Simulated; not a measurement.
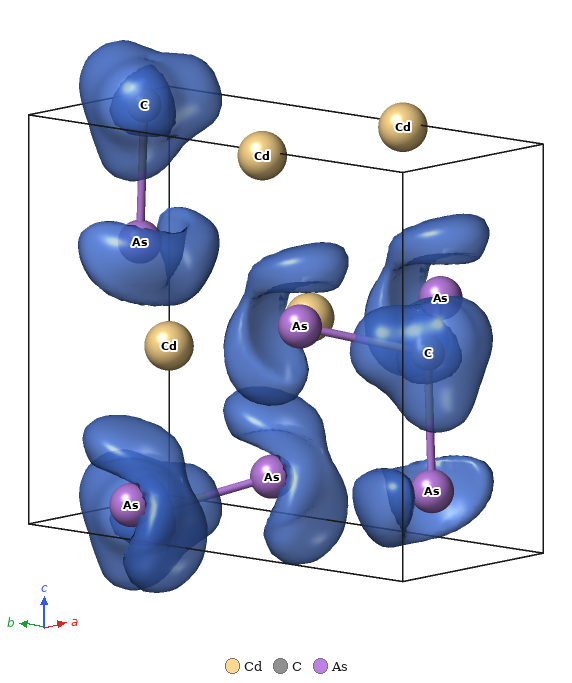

*CdAs$_{2}$C. Isosurface of the electron localisation function at 0.65 (blue), seen at an oblique angle. Core shells and regions of very low density are left out. Sticks mark near contacts.*

Space group Pmc2₁; started from the II-IV-V2 ordering on wurtzite lattice prototype, which need not be the ambient phase.

All numbers below come from DFT, PBEsol, plane waves, PAW.

What do the ELF domains correspond to?

Answer. At this value the surface marks out two regions on C in which the atom's valence shell and bonds are merged and four regions wrapped around As (the valence shell of each), counted in one cell of 8 atoms. Any copies at cell faces, edges or corners count once. Along the contacts the grid gives the following. As–C (1.99 Å): the ELF peaks at about 0.85 between the atoms; a shared electron pair. Cd–As (2.61 Å): the ELF is about 0.40 at the midpoint.

The PBEsol relaxation behind this (8 atoms in its input) needed 2.8 min of wall time on 4 threads of Arm Neoverse V2, with a peak memory of 0.65 GiB. The host was shared, so the time is rough. The program was a development build.
